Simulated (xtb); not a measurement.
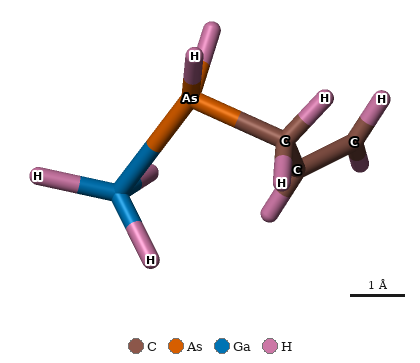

The structure as given in the input (stick view, seen at a tilt). Sticks mark near contacts.

# C3H10AsGa: geometry relaxation (part 1 of 5)

C3H10AsGa, SMILES C=CC[AsH2+][GaH3-], computed with GFN1-xTB (xtb 6.7.1).

Output
```
* xtb version 6.7.1
   ID    Z sym.   atoms
    1    6 c      1-3
    2   33 as     4
    3   31 ga     5
    4    1 h      6-15

           -------------------------------------------------
          |                Calculation Setup                |
           -------------------------------------------------

          program call               : xtb --gfn 1 --opt tight -P 1 -- struc.tmol
          coordinate file            : struc.tmol
          omp threads                :                     1

           -------------------------------------------------
          |                 G F N 1 - x T B                 |
           -------------------------------------------------

      * Hamiltonian:
        H0-scaling (s, p, d)           1.850000    2.250000    2.000000
        zeta-weighting                 0.000000
      * Dispersion:
        s8                             2.400000
        a1                             0.630000
        a2                             5.000000
        s9                             0.000000
      * Repulsion:
        kExp                           1.500000
        rExp                           1.000000
      * Coulomb:
        alpha                          2.000000
        third order                    atomic
        anisotropic                    false
      * Halogen bond correction:
        rad-scale                      1.300000
        damping                        0.440000

          ...................................................
          :                      SETUP                      :
          :.................................................:
          :  # basis functions                  52          :
          :  # atomic orbitals                  50          :
          :  # shells                           32          :
          :  # electrons                        30          :
          :  # halogen bonds                     0          :
          :  max. iterations                   250          :
          :  Hamiltonian                  GFN1-xTB          :
          :  restarted?                      false          :
          :  GBSA solvation                  false          :
          :  PC potential                    false          :
          :  electronic temp.          300.0000000     K    :
          :  accuracy                    1.0000000          :
          :  -> integral cutoff          0.2500000E+02      :
          :  -> integral neglect         0.1000000E-07      :
          :  -> SCF convergence          0.1000000E-05 Eh   :
          :  -> wf. convergence          0.2000000E-04 e    :
          :  Broyden damping             0.4000000          :
          :  net charge                          0          :
          :  unpaired electrons                  0          :
          ...................................................

 iter      E             dE          RMSdq      gap      omega  full diag
   1    -15.3382172 -0.153382E+02  0.700E+00    3.37       0.0  T
   2    -15.1150071  0.223210E+00  0.490E+00    2.52       1.0  T
   3    -14.5462880  0.568719E+00  0.514E+00    2.61       1.0  T
   4    -15.4873592 -0.941071E+00  0.130E+00    3.34       1.0  T
   5    -15.5236862 -0.363270E-01  0.458E-01    3.27       1.0  T
   6    -15.5316690 -0.798279E-02  0.178E-01    3.26       1.0  T
   7    -15.5322562 -0.587210E-03  0.927E-02    3.27       1.0  T
   8    -15.5325178 -0.261654E-03  0.408E-02    3.27       1.0  T
   9    -15.5325858 -0.679775E-04  0.249E-03    3.27      10.4  T
  10    -15.5325860 -0.191961E-06  0.296E-04    3.27      87.1  T
  11    -15.5325860 -0.385393E-08  0.648E-05    3.27     398.6  T
  12    -15.5325860  0.543903E-10  0.446E-05    3.27     578.6  T

   *** convergence criteria satisfied after 12 iterations ***

         #    Occupation            Energy/Eh            Energy/eV
      -------------------------------------------------------------
         1        2.0000           -0.7704398             -20.9647
       ...           ...                  ...                  ...
         9        2.0000           -0.5075724             -13.8117
        10        2.0000           -0.4996600             -13.5964
        11        2.0000           -0.4912452             -13.3675
        12        2.0000           -0.4628840             -12.5957
        13        2.0000           -0.4429781             -12.0540
        14        2.0000           -0.4383636             -11.9285
        15        2.0000           -0.4068269             -11.0703 (HOMO)
        16                         -0.2867581              -7.8031 (LUMO)
        17                         -0.2259417              -6.1482
        18                         -0.2217287              -6.0335
        19                         -0.1515449              -4.1237
        20                         -0.1373447              -3.7373
       ...                                ...                  ...
        50                          1.4440261              39.2939
      -------------------------------------------------------------
                  HL-Gap            0.1200688 Eh            3.2672 eV
             Fermi-level           -0.3467925 Eh           -9.4367 eV

 SCC (total)                   0 d,  0 h,  0 min,  0.032 sec
 SCC setup                      ...        0 min,  0.000 sec (  0.543%)
 Dispersion                     ...        0 min,  0.000 sec (  0.331%)
 classical contributions        ...        0 min,  0.000 sec (  0.112%)
 integral evaluation            ...        0 min,  0.009 sec ( 28.132%)
 iterations                     ...        0 min,  0.010 sec ( 29.990%)
 molecular gradient             ...        0 min,  0.013 sec ( 39.772%)
 printout                       ...        0 min,  0.000 sec (  1.063%)

         :::::::::::::::::::::::::::::::::::::::::::::::::::::
         ::                     SUMMARY                     ::
         :::::::::::::::::::::::::::::::::::::::::::::::::::::
         :: total energy             -15.344804996868 Eh    ::
         :: gradient norm              0.289939534834 Eh/a0 ::
         :: HOMO-LUMO gap              3.267237154022 eV    ::
         ::.................................................::
         :: SCC energy               -15.532586014792 Eh    ::
         :: -> electrostatic           0.013307753756 Eh    ::
         :: repulsion energy           0.194023314747 Eh    ::
         :: dispersion energy         -0.006242296823 Eh    ::
         :: halogen bond corr.         0.000000000000 Eh    ::
         :: add. restraining           0.000000000000 Eh    ::
         :: total charge              -0.000000000000 e     ::
         :::::::::::::::::::::::::::::::::::::::::::::::::::::

      -----------------------------------------------------------
     |                   =====================                   |
     |                        A N C O P T                        |
     |                   =====================                   |
     |               Approximate Normal Coordinate               |
     |                Rational Function Optimizer                |
      -----------------------------------------------------------
      -----------------------------------------------------------
     |                   =====================                   |
     |                        A N C O P T                        |
     |                   =====================                   |
     |               Approximate Normal Coordinate               |
     |                Rational Function Optimizer                |
      -----------------------------------------------------------

          ...................................................
          :                      SETUP                      :
          :.................................................:
          :   optimization level             tight          :
          :   max. optcycles                   200          :
          :   ANC micro-cycles                  20          :
          :   degrees of freedom                39          :
          :.................................................:
          :   RF solver                   davidson          :
          :   write xtbopt.log                true          :
          :   linear?                        false          :
          :   energy convergence         0.1000000E-05 Eh   :
          :   grad. convergence          0.8000000E-03 Eh/α :
          :   maxmium RF displ.          1.0000000          :
          :   Hlow (freq-cutoff)         0.1000000E-01      :
          :   Hmax (freq-cutoff)         5.0000000          :
          :   S6 in model hess.         20.0000000          :
          ...................................................

generating ANC from exact Hessian ...
Using Lindh-Hessian (1995)
 Shifting diagonal of input Hessian by    1.0202601978118321E-002
 Lowest  eigenvalues of input Hessian
    0.010000    0.000000    0.000000    0.000000    0.000000    0.000000
    0.000000    0.010607    0.010718    0.011330    0.011750    0.011812
    0.012171    0.013391    0.015749    0.018427    0.020669    0.021159
 Highest eigenvalues
    0.759695    0.926835    1.045258    1.361766    1.489701    1.712925

........................................................................
.............................. CYCLE    1 ..............................
........................................................................

 iter      E             dE          RMSdq      gap      omega  full diag
   1    -15.5325860 -0.155326E+02  0.806E-06    3.27       0.0  T
   2    -15.5325860  0.431832E-11  0.108E-05    3.27    2398.5  T
   3    -15.5325860 -0.604672E-11  0.286E-06    3.27    9018.3  T
     SCC iter.                  ...        0 min,  0.002 sec
     gradient                   ...        0 min,  0.013 sec
 * total energy  :   -15.3448050 Eh     change       -0.7277556E-10 Eh
   gradient norm :     0.2899395 Eh/α   predicted     0.0000000E+00 (-100.00%)
   displ. norm   :     0.3251606 α      lambda       -0.6628627E-01
   maximum displ.:     0.1491185 α      in ANC's #23, #38, #12, ...

........................................................................
.............................. CYCLE    2 ..............................
........................................................................

 iter      E             dE          RMSdq      gap      omega  full diag
   1    -15.5674395 -0.155674E+02  0.229E-01    4.34       0.0  T
   2    -15.5675657 -0.126224E-03  0.112E-01    4.36       1.0  T
   3    -15.5675345  0.311444E-04  0.122E-01    4.34       1.0  T
   4    -15.5680489 -0.514324E-03  0.279E-02    4.35       1.0  T
   5    -15.5680387  0.101559E-04  0.222E-02    4.35       1.2  T
   6    -15.5680506 -0.118777E-04  0.111E-03    4.35      23.2  T
   7    -15.5680506 -0.795324E-08  0.193E-04    4.35     133.7  T
   8    -15.5680506 -0.182174E-09  0.394E-05    4.35     655.4  T
     SCC iter.                  ...        0 min,  0.005 sec
     gradient                   ...        0 min,  0.013 sec
 * total energy  :   -15.3909133 Eh     change       -0.4610828E-01 Eh
   gradient norm :     0.1088175 Eh/α   predicted    -0.3664733E-01 ( -20.52%)
   displ. norm   :     0.2326321 α      lambda       -0.1469472E-01
   maximum displ.:     0.0951118 α      in ANC's #6, #38, #2, ...

........................................................................
.............................. CYCLE    3 ..............................
........................................................................

 iter      E             dE          RMSdq      gap      omega  full diag
   1    -15.5899651 -0.155900E+02  0.993E-02    5.06       0.0  T
   2    -15.5900680 -0.102929E-03  0.276E-02    5.06       1.0  T
   3    -15.5900722 -0.419226E-05  0.984E-03    5.06       2.6  T
   4    -15.5900712  0.100115E-05  0.856E-03    5.06       3.0  T
   5    -15.5900725 -0.123484E-05  0.396E-03    5.06       6.5  T
   6    -15.5900728 -0.357196E-06  0.470E-04    5.06      55.0  T
   7    -15.5900728 -0.229139E-08  0.685E-05    5.06     377.1  T
   8    -15.5900728 -0.523190E-10  0.128E-05    5.06    2023.4  T
     SCC iter.                  ...        0 min,  0.005 sec
     gradient                   ...        0 min,  0.013 sec
 * total energy  :   -15.3957357 Eh     change       -0.4822410E-02 Eh
   gradient norm :     0.0623895 Eh/α   predicted    -0.7744980E-02 (  60.60%)
   displ. norm   :     0.2513158 α      lambda       -0.4787000E-02
   maximum displ.:     0.1281145 α      in ANC's #6, #3, #12, ...

........................................................................
.............................. CYCLE    4 ..............................
........................................................................

 iter      E             dE          RMSdq      gap      omega  full diag
   1    -15.5773146 -0.155773E+02  0.380E-02    4.81       0.0  T
   2    -15.5773199 -0.536729E-05  0.225E-02    4.81       1.1  T
   3    -15.5772935  0.263805E-04  0.261E-02    4.82       1.0  T
   4    -15.5773243 -0.307710E-04  0.570E-03    4.81       4.5  T
   5    -15.5773243 -0.278933E-07  0.728E-04    4.81      35.5  T
   6    -15.5773243 -0.214286E-08  0.132E-04    4.81     195.6  T
   7    -15.5773243 -0.152673E-09  0.467E-05    4.81     552.8  T
     SCC iter.                  ...        0 min,  0.004 sec
     gradient                   ...        0 min,  0.014 sec
 * total energy  :   -15.3979218 Eh     change       -0.2186099E-02 Eh
   gradient norm :     0.0118286 Eh/α   predicted    -0.2544670E-02 (  16.40%)
   displ. norm   :     0.2501909 α      lambda       -0.1181263E-02
   maximum displ.:     0.1409249 α      in ANC's #6, #8, #3, ...

........................................................................
.............................. CYCLE    5 ..............................
........................................................................
```

Run time: the xtb run behind this (15 atoms in its input) took 0.75 s of wall time on one thread of Intel Xeon at 2.7 GHz. Launch command: `xtb --gfn 1 --opt tight -P 1 -- struc.tmol | tee xtb.out`. The host was shared with other jobs.
